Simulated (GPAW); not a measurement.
# Geometry or basis: what sets the conductance of a Au chain with a B atom bridging one bond

How well does a Au chain with a B atom bridging one bond conduct once its atoms have relaxed, and how much do cheaper levels lose?

Program: GPAW 26.7.0. Level of theory: GPAW LCAO, PAW setups; relaxation of the junction within the symmetry of its start, lead ends held, in the first sound run; inputs show where later runs differ. Results are calculated unless marked as measured.

## Step 1: The starting structure

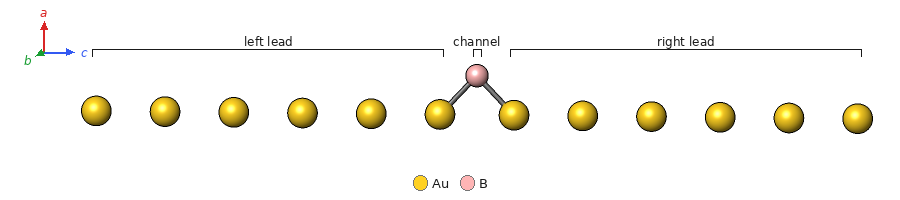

The cell as given, from the side, with the c axis across the page (gold yellow, boron pink).

The cell holds 13 atoms: 12 Au and 1 B. Its edges and angles: a = 9.000 Å, b = 9.000 Å, c = 31.400 Å, α = 90.0°, β = 90.0°, γ = 90.0°. Regions: left lead, 6 atoms (6 Au); channel, 1 atom (1 B); right lead, 6 atoms (6 Au). Vacuum lies along a and b. The structure is stacked along c, and the current runs across the ab planes.

## Step 2: Relaxation

Transmission follows bond lengths closely, so the atoms between the held lead ends are relaxed first, within whatever symmetry the start has.

Contents of run.py:

```python
import json
from ase import Atoms
from ase.constraints import FixAtoms
from ase.optimize import BFGS
from gpaw import GPAW, FermiDirac

device = Atoms(
    ['Au', 'Au', 'Au', 'Au', 'Au', 'Au', 'B', 'Au', 'Au', 'Au', 'Au', 'Au', 'Au'],
    positions=[
        [4.50000, 4.50000, 1.30000],
        [4.50000, 4.50000, 3.90000],
        [4.50000, 4.50000, 6.50000],
        [4.50000, 4.50000, 9.10000],
        [4.50000, 4.50000, 11.70000],
        [4.50000, 4.50000, 14.30000],
        [5.97000, 4.50000, 15.70000],
        [4.50000, 4.50000, 17.10000],
        [4.50000, 4.50000, 19.70000],
        [4.50000, 4.50000, 22.30000],
        [4.50000, 4.50000, 24.90000],
        [4.50000, 4.50000, 27.50000],
        [4.50000, 4.50000, 30.10000]],
    cell=[[9.0, 0.0, 0.0], [0.0, 9.0, 0.0], [0.0, 0.0, 31.4]],
    pbc=True)

device.set_constraint(FixAtoms([0, 1, 2, 3, 4, 8, 9, 10, 11, 12]))
device.calc = GPAW(mode='lcao', basis='dzp', xc='PBE', h=0.18,
                   kpts={'size': (1, 1, 3), 'gamma': True},
                   symmetry={'tolerance': 1e-3, 'extra_ids': [1, 1, 1, 1, 1, 0, 0, 0, 1, 1, 1, 1, 1]},
                   occupations=FermiDirac(0.1), maxiter=250,
                   mixer=dict(beta=0.1, nmaxold=8, weight=100.0),
                   convergence=dict(density=0.0001), txt='relax.txt')
path = []
opt = BFGS(device, maxstep=0.15)
opt.attach(lambda: path.append((device.get_potential_energy(), device.positions.tolist(), device.get_forces().tolist())))
relaxed = bool(opt.run(fmax=0.05, steps=50))
json.dump(dict(relaxed=relaxed, path=path, positions=device.positions.tolist(), moments=device.get_magnetic_moments().tolist(),
               forces=device.get_forces(apply_constraint=False).tolist()), open('result.json', 'w'))
```

Launch:

```console
$ OMP_NUM_THREADS=1 OPENBLAS_NUM_THREADS=1 python run.py
```

Log:

```text
Step          Energy          fmax
BFGS:    0      -18.011477        0.057148
BFGS:    1      -18.011582        0.093113
BFGS:    2      -17.980450        0.863477
BFGS:    3      -18.011837        0.025565
```

Wall time 92 s (1 thread of Arm Neoverse V2, shared host); peak memory 1.4 GiB.

Hardly anything moved in the relaxation; the energy changed by under 0.2 meV an atom.

The relaxation lowered the energy of the cell by 5.1e-4 eV (energies extrapolated to zero smearing; the optimiser's log prints free energies). The largest force left on a free atom is 0.026 eV/Å.

## Step 3: Double-zeta polarised basis

The script solves lead and junction separately, takes H and S in the orbital basis, and joins semi-infinite leads through their self-energies; the dzp basis is the working standard.

This step: GPAW LCAO, PAW setups; Landauer transmission from Green's functions with principal layers (ASE), zero bias (GPAW 26.7.0).

Contents of run.py:

```python
import json
import numpy as np
from ase import Atoms
from ase.transport.calculators import TransportCalculator
from gpaw import GPAW, FermiDirac
from gpaw.lcao.tools import get_lcao_hamiltonian
from scipy.linalg import eigh

# The junction with lead layers at both ends, along the third cell vector
device = Atoms(
    ['Au', 'Au', 'Au', 'Au', 'Au', 'Au', 'B', 'Au', 'Au', 'Au', 'Au', 'Au', 'Au'],
    positions=[
        [4.50000, 4.50000, 1.30000],
        [4.50000, 4.50000, 3.90000],
        [4.50000, 4.50000, 6.50000],
        [4.50000, 4.50000, 9.10000],
        [4.50000, 4.50000, 11.70000],
        [4.49887, 4.50000, 14.29703],
        [5.96551, 4.50000, 15.70000],
        [4.49887, 4.50000, 17.10297],
        [4.50000, 4.50000, 19.70000],
        [4.50000, 4.50000, 22.30000],
        [4.50000, 4.50000, 24.90000],
        [4.50000, 4.50000, 27.50000],
        [4.50000, 4.50000, 30.10000]],
    cell=[[9.0, 0.0, 0.0], [0.0, 9.0, 0.0], [0.0, 0.0, 31.4]],
    pbc=True)

# One principal layer of the lead: the first 3 atoms of the device
lead = Atoms(
    ['Au', 'Au', 'Au'],
    positions=[
        [4.50000, 4.50000, 1.30000],
        [4.50000, 4.50000, 3.90000],
        [4.50000, 4.50000, 6.50000]],
    cell=[[9.0, 0.0, 0.0], [0.0, 9.0, 0.0], [0.0, 0.0, 7.8]],
    pbc=True)

settings = dict(mode='lcao', basis='dzp', xc='PBE', h=0.2,
                occupations=FermiDirac(0.1), maxiter=250,
                mixer=dict(beta=0.1, nmaxold=8, weight=100.0),
                convergence=dict(density=0.0001))
energies = np.arange(-2, 2 + 1e-9, 0.025)
eta = 0.0001
n1, n2 = 1, 1
# k and -k transmit alike, so half of the mesh across the current serves
mesh = [(i, j) for i in range(n1) for j in range(n2) if (i, j) <= (-i % n1, -j % n2)]
weights = np.array([1 if (i, j) == (-i % n1, -j % n2) else 2 for i, j in mesh]) / (n1 * n2)

# [... helper functions left out ...]
fermi_lead = ground_state(lead, (1, 1, 15), 'lead.txt')
fermi_device = ground_state(device, (1, 1, 3), 'device.txt')
# [... loop over the mesh left out, but for ...]
        # Shift the lead onto the potential of the device's first layer
        shift = ((H[:, 0, 0] - H0[:, 0, 0]) / S0[0, 0]).real.mean()
# [...]
kT = 8.617333e-5 * 300
bias = [0.1, 0.2, 0.5, 1.0, 1.5, 2.0]
# [... integrals and printing left out ...]
```

Log:

```text
basis functions: device 193, principal layer 45
Fermi level: lead -4.6464 eV, device -4.4150 eV; lead shifted by -0.0111 eV
largest coupling past the next layer 2.46e-07 eV, largest misfit of the first layer 0.035 eV
  E-E_F (eV)   T (one spin)  [channel counts left out]
    -2.000    9.3898e-01
    -1.975    9.6851e-01
    -1.950    9.9447e-01
    -1.925    1.0170e+00
    -1.900    1.0362e+00
    -1.875    1.0522e+00
    -1.850    1.0654e+00
    -1.825    1.0758e+00
    -1.800    1.0837e+00
    -1.775    1.0895e+00
    -1.750    1.0933e+00
    -1.725    1.0955e+00
    -1.700    1.0963e+00
    -1.675    1.0961e+00
    -1.650    1.0952e+00
    -1.625    1.0937e+00
[...]
1.825    9.4387e-01
     1.850    9.4086e-01
     1.875    9.3754e-01
     1.900    9.3388e-01
     1.925    9.2986e-01
     1.950    9.2544e-01
     1.975    9.2057e-01
     2.000    9.1523e-01
conductance at 300 K: 0.3373 G0 a cell; thermopower -52.17 uV/K
current from the zero-bias T(E) at 0.1 V: 2.6237 uA
current from the zero-bias T(E) at 0.2 V: 5.4319 uA
current from the zero-bias T(E) at 0.5 V: 18.433 uA
current from the zero-bias T(E) at 1.0 V: 50.067 uA
current from the zero-bias T(E) at 1.5 V: 86.991 uA
current from the zero-bias T(E) at 2.0 V: 127.18 uA
```

Wall time 42 s (1 thread); peak memory 1 GiB.

Numbers from this step:

| Property | Result |
| --- | --- |
| conductance | 0.3373 G₀ |
| largest coupling past the next principal layer | 2.46e-7 eV |
| largest misfit of the first principal layer | 0.03534 eV |
| shift that aligns the lead | -0.01115 eV |
| basis functions of the junction | 193 |
| basis functions of a principal layer | 45 |
| transmission at the Fermi level (one spin) | 0.3417 |

One spin. The transmission, zone mean by energy, zero at the Fermi level:

```
energy (eV)  transmission, zone mean
    -2.0000                    0.939
    -1.7500                     1.09
    -1.5000                     1.09
    -1.2500                     1.12
    -1.0000                     1.14
    -0.9500                     1.14
    -0.7500                     1.10
    -0.5000                    0.888
    -0.2500                    0.530
     0.0000                    0.342
     0.2500                    0.768
     0.5000                    0.890
     0.7500                    0.935
     1.0000                    0.957
     1.2500                    0.965
     1.3500                    0.966
     1.5000                    0.964
     1.7500                    0.951
     2.0000                    0.915
```

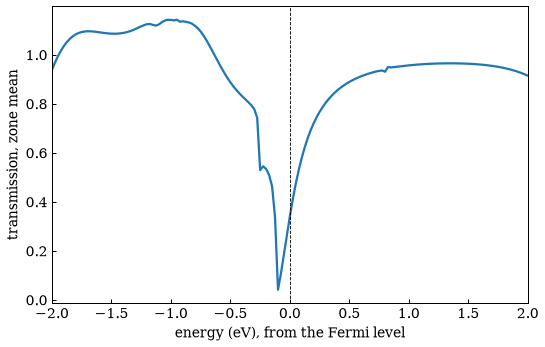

Transmission, zone mean, plotted against energy.

Not self-consistent under bias; the bias window is split evenly. The current through one cell, from the zero-bias transmission by bias:

```
bias (V)  current through one cell, from the zero-bias transmission (μA)
   0.100                                                            2.62
   0.200                                                            5.43
   0.500                                                            18.4
   1.000                                                            50.1
   1.500                                                            87.0
   2.000                                                             127
```

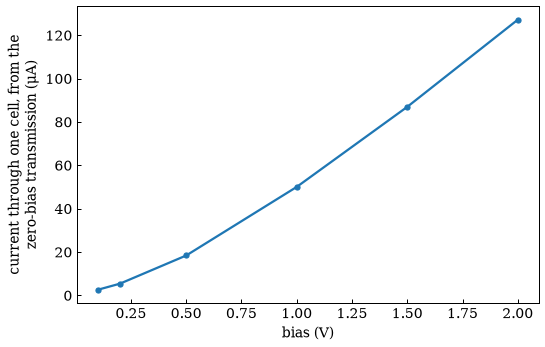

Current through one cell, from the zero-bias transmission against bias.

The transmission of the three most open eigenchannels by energy, zero at the Fermi level:

```
energy (eV)  channel 1  channel 2  channel 3
    -2.0000      0.637      0.154      0.148
    -1.7500      0.817      0.155      0.122
    -1.5000      0.901      0.105     0.0808
    -1.2500      0.986     0.0667     0.0638
    -1.0000      0.983     0.0963     0.0472
    -0.7500      0.976     0.0729     0.0372
    -0.5000      0.778     0.0791     0.0260
    -0.2500      0.364      0.149     0.0170
     0.0000      0.342    8.0e-12          0
     0.2500      0.768          0          0
     0.5000      0.890          0          0
     0.7500      0.935          0          0
     1.0000      0.957          0          0
     1.2500      0.965          0          0
     1.5000      0.964          0          0
     1.7500      0.951          0          0
     2.0000      0.915          0          0
```

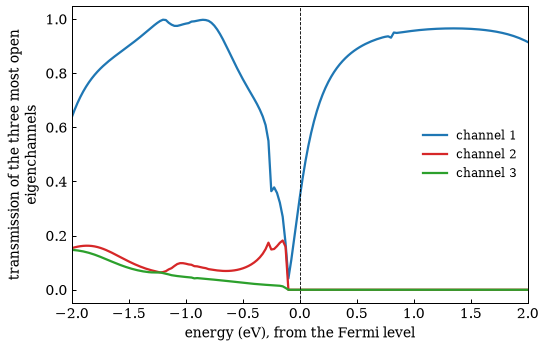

Transmission of the three most open eigenchannels against energy.

At -0.1 eV T drops to or jumps from 0.0417 where the lead's channel count changes: a band edge of the lead lies in the thermal window, and enters the average. Couplings past the next layer reach 2.5e-7 eV, small enough to drop; the matrix elements of the cell's first layer differ from the bulk lead's by up to 0.035 eV. That layer keeps its own values in the calculation, and only beyond it is the lead taken as perfect. The Fermi levels of lead and junction count from different zeros of potential, one for each periodic cell; with both set to zero, the small remaining shift is what aligns them. Without spin-orbit coupling, which is large for these atoms, channel counts and T are those of the scalar-relativistic bands. By hand: G = 0.3373 × 77.48 μS = 26.1 μS, a resistance of 38.3 kΩ; at 0.1 V a linear junction would pass 2.61 μA, and the integral over the bias window gives 2.62 μA.

## Step 4: Single-zeta polarised basis

One radial function a shell plus polarisation makes the matrices smaller; the question is what that costs.

Changes to run.py since step 3:

```diff
@@ -38,3 +38,3 @@
 
-settings = dict(mode='lcao', basis='dzp', xc='PBE', h=0.2,
+settings = dict(mode='lcao', basis='szp(dzp)', xc='PBE', h=0.2,
                 occupations=FermiDirac(0.1), maxiter=250,
```

Log:

```text
basis functions: device 117, principal layer 27
Fermi level: lead -4.4852 eV, device -4.2728 eV; lead shifted by -0.0153 eV
largest coupling past the next layer 2.47e-07 eV, largest misfit of the first layer 0.039 eV
  E-E_F (eV)   T (one spin)  [channel counts left out]
    -2.000    9.0845e-01
    -1.975    9.3137e-01
    -1.950    9.5243e-01
    -1.925    9.7167e-01
    -1.900    9.8913e-01
    -1.875    1.0049e+00
    -1.850    1.0189e+00
    -1.825    1.0313e+00
    -1.800    1.0421e+00
    -1.775    1.0514e+00
    -1.750    1.0593e+00
    -1.725    1.0659e+00
    -1.700    1.0714e+00
    -1.675    1.0758e+00
    -1.650    1.0794e+00
    -1.625    1.0822e+00
[...]
1.825    8.5957e-01
     1.850    8.5445e-01
     1.875    8.4899e-01
     1.900    8.4317e-01
     1.925    8.3697e-01
     1.950    8.3036e-01
     1.975    8.2334e-01
     2.000    8.1588e-01
conductance at 300 K: 0.32531 G0 a cell; thermopower -37.2 uV/K
current from the zero-bias T(E) at 0.1 V: 2.5766 uA
current from the zero-bias T(E) at 0.2 V: 5.6316 uA
current from the zero-bias T(E) at 0.5 V: 19.91 uA
current from the zero-bias T(E) at 1.0 V: 53.022 uA
current from the zero-bias T(E) at 1.5 V: 89.614 uA
current from the zero-bias T(E) at 2.0 V: 128.66 uA
```

Run time: 32 s. Hardware: 1 thread; peak memory 1 GiB.

This step gave:

* conductance: 0.3253 G₀
* largest coupling past the next principal layer: 2.47e-7 eV
* largest misfit of the first principal layer: 0.03858 eV
* shift that aligns the lead: -0.01532 eV
* basis functions of the junction: 117
* basis functions of a principal layer: 27
* transmission at the Fermi level (one spin): 0.3194

One spin. The transmission, zone mean by energy, zero at the Fermi level:

```
energy (eV)  transmission, zone mean
    -2.0000                    0.908
    -1.7500                     1.06
    -1.5000                     1.09
    -1.2500                     1.10
    -1.0000                     1.11
    -0.9250                     1.13
    -0.7500                     1.10
    -0.5000                    0.962
    -0.2500                    0.643
     0.0000                    0.319
     0.2500                    0.713
     0.5000                    0.839
     0.7500                    0.888
     1.0000                    0.908
     1.2000                    0.912
     1.2500                    0.912
     1.5000                    0.901
     1.7500                    0.873
     2.0000                    0.816
```

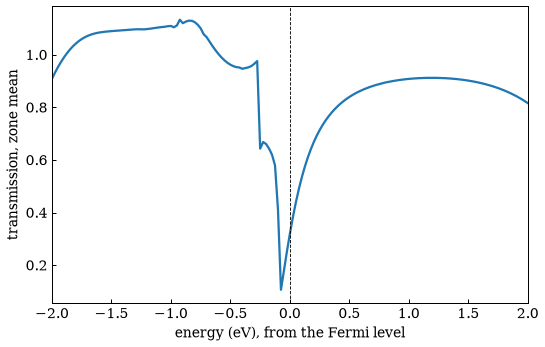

Transmission, zone mean against energy.

Not self-consistent under bias; the bias window is split evenly. Current through one cell, from the zero-bias transmission against bias:

```
bias (V)  current through one cell, from the zero-bias transmission (μA)
   0.100                                                            2.58
   0.200                                                            5.63
   0.500                                                            19.9
   1.000                                                            53.0
   1.500                                                            89.6
   2.000                                                             129
```

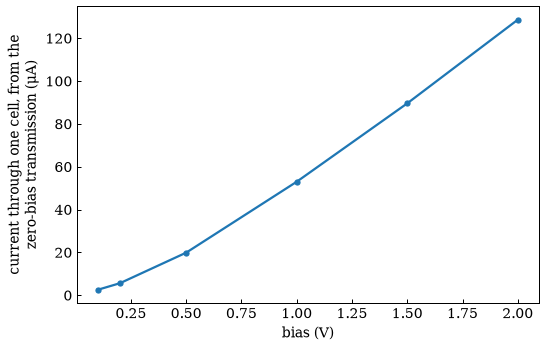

Current through one cell, from the zero-bias transmission against bias.

Table of transmission of the three most open eigenchannels by energy, zero at the Fermi level:

```
energy (eV)  channel 1  channel 2  channel 3
    -2.0000      0.776     0.0683     0.0645
    -1.7500      0.904     0.0809     0.0743
    -1.5000      0.965     0.0657     0.0593
    -1.2500      0.999     0.0515     0.0461
    -1.0000      0.978     0.0816     0.0397
    -0.7500      0.971     0.0836     0.0365
    -0.5000      0.811      0.109     0.0349
    -0.2500      0.392      0.220     0.0305
     0.0000      0.319    3.2e-11    6.3e-12
     0.2500      0.713          0          0
     0.5000      0.839          0          0
     0.7500      0.888          0          0
     1.0000      0.908          0          0
     1.2500      0.912          0          0
     1.5000      0.901          0          0
     1.7500      0.873          0          0
     2.0000      0.816          0          0
```

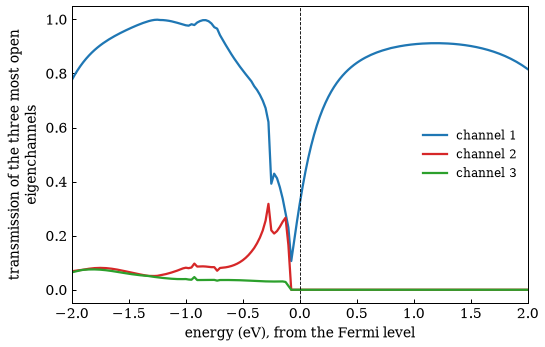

Transmission of the three most open eigenchannels, plotted against energy.

The conductance, 0.325 G₀, lies 3.6 % below that of the dzp run.

## Step 5: Minimal basis

One function for each valence shell of the setup, as for a first survey of a large system.

Changes to run.py since step 4:

```diff
@@ -38,3 +38,3 @@
 
-settings = dict(mode='lcao', basis='szp(dzp)', xc='PBE', h=0.2,
+settings = dict(mode='lcao', basis='sz(dzp)', xc='PBE', h=0.2,
                 occupations=FermiDirac(0.1), maxiter=250,
```

Log:

```text
basis functions: device 76, principal layer 18
Fermi level: lead -4.4268 eV, device -4.1950 eV; lead shifted by -0.0169 eV
largest coupling past the next layer 2.47e-07 eV, largest misfit of the first layer 0.037 eV
  E-E_F (eV)   T (one spin)  [channel counts left out]
    -2.000    9.9746e-01
    -1.975    1.0123e+00
    -1.950    1.0258e+00
[...]
1.975    6.8968e-01
     2.000    6.7934e-01
conductance at 300 K: 0.32799 G0 a cell; thermopower -37.3 uV/K
current from the zero-bias T(E) at 0.1 V: 2.5791 uA
current from the zero-bias T(E) at 0.2 V: 5.5109 uA
current from the zero-bias T(E) at 0.5 V: 18.889 uA
current from the zero-bias T(E) at 1.0 V: 50.864 uA
current from the zero-bias T(E) at 1.5 V: 86.169 uA
current from the zero-bias T(E) at 2.0 V: 123.56 uA
```

Wall time 25 s (1 thread); peak memory 0.97 GiB.

This step gave:

```
conductance                                 : 0.3280 G₀
largest misfit of the first principal layer : 0.03693 eV
shift that aligns the lead                  : -0.01685 eV
basis functions of the junction             : 76
basis functions of a principal layer        : 18
transmission at the Fermi level (one spin)  : 0.3256
```

One spin. The transmission, zone mean by energy, zero at the Fermi level:

```
energy (eV)  transmission, zone mean
     -2.000                    0.997
     -1.800                     1.08
     -1.600                     1.10
     -1.400                     1.09
     -1.200                     1.08
     -1.000                     1.08
     -0.850                     1.10
     -0.800                     1.09
     -0.600                    0.985
     -0.400                    0.929
     -0.200                    0.593
      0.000                    0.326
      0.200                    0.645
      0.400                    0.768
      0.600                    0.820
      0.800                    0.842
      1.000                    0.848
      1.200                    0.843
      1.400                    0.827
      1.600                    0.797
      1.800                    0.750
      2.000                    0.679
```

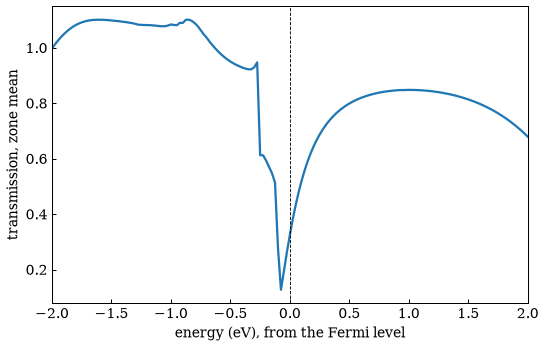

Transmission, zone mean against energy.

The conductance, 0.328 G₀, lies 2.8 % below that of the dzp run.

(Continued in part 2 of 2.)

[Logs are printed without paths, hosts, clocks, repeated set-up lines and the standing remarks that a program may print on its own settings, such as how far it seeks lower states.]

[Hosts, paths, dates, database ids (printed as entryN), source tags and the programs' standing remarks are cut or masked in the printed files.]
